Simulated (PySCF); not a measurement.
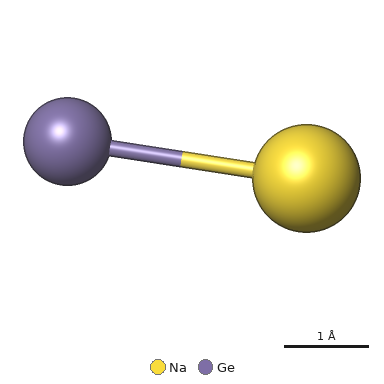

A diatomic species, drawn at its r2SCAN/def2-SVPD (UKS) bond length. The species has charge −1 and is a spin triplet. Singly occupied orbitals: π↑↑. Program: PySCF 2.14.0; Na def2-SVPD, Ge def2-SVPD; non-relativistic.

Give the equilibrium distance, the harmonic wavenumber and the dissociation energy to ground-configuration atoms with B2PLYP/def2-SVPD (UKS); B97-3/def2-SVPD (UKS); PBE/def2-SVPD (UKS); PBE0/def2-SVPD (UKS); r2SCAN/def2-SVPD (UKS).

The species is GeNa(-).

| level | r_e (Å) | ω_e (cm⁻¹) | D_e (eV) |
| --- | --- | --- | --- |
| B2PLYP/def2-SVPD (UKS) | 2.927 | 161 | 1.32 |
| B97-3/def2-SVPD (UKS) | 2.911 | 164 | 1.43 |
| PBE/def2-SVPD (UKS) | 2.892 | 167 | 1.53 |
| PBE0/def2-SVPD (UKS) | 2.913 | 163 | 1.37 |
| r2SCAN/def2-SVPD (UKS) | 2.904 | 166 | 1.41 |

The determinant isn't a pure spin state (⟨S²⟩ up to 2.76).
